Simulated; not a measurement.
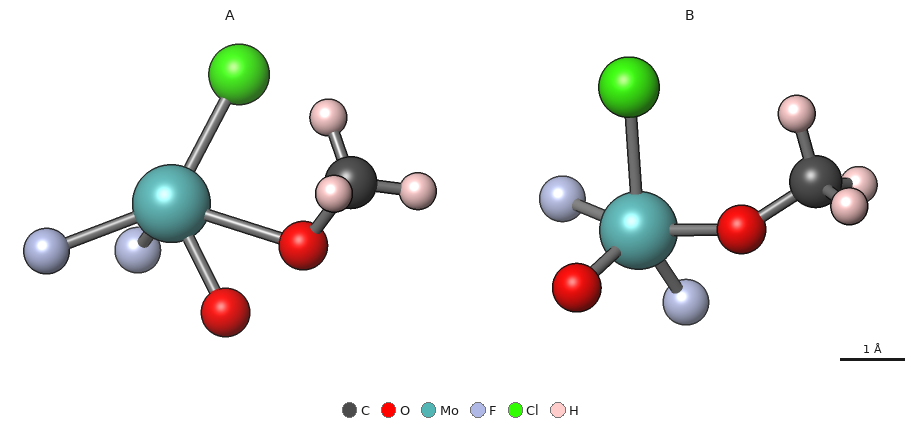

Two geometries of CH3ClF2MoO2 (coarse preliminary run), drawn at one scale. One is the start of a relaxation, the other its converged end. A ball-and-stick model, seen at a tilt.

Method: RKS PBE-D4/def2-SVP. Settings: force threshold 0.03 eV/Å; at most 200 steps.

Which of the two is the end point?

Structure B is the relaxed one. The start comes from a force field. The atom that moves furthest after the best rigid fit is an O atom (1.89 Å). By element the largest moves are O 1.89 Å, F 1.80 Å, Cl 1.69 Å, H 1.05 Å, Mo 0.44 Å, C 0.31 Å. Some distances before and after: O–O 1.643 → 2.739 Å, Mo–O 2.281 → 1.854 Å, Mo–O 1.940 → 1.672 Å, F–Mo 2.095 → 1.866 Å. Among the angles between lasting bonds that change: O–Mo–O 44.9° → 101.8°, F–Mo–Cl 137.2° → 84.3°, F–Mo–Cl 102.6° → 142.4°. Among other motions, groups turn about C–O by about 75°. After 24 accepted moves (25 points after the start) the energy has fallen by 810.1 kJ/mol. Largest force component: 7.3 eV/Å at the start, 0.015 eV/Å at the end. The line search rejected the trial step at point 17 of the run, counted from 0.

Timing: the run behind this (10 atoms in its input) needed 70 s on 4 threads of Arm Neoverse V1. The command was `dft run in.yaml --threads 4 --pin off --events-out ev --progress --plain --max-ram 11315MiB`. The host was shared, so the time is rough. The program was a development build.
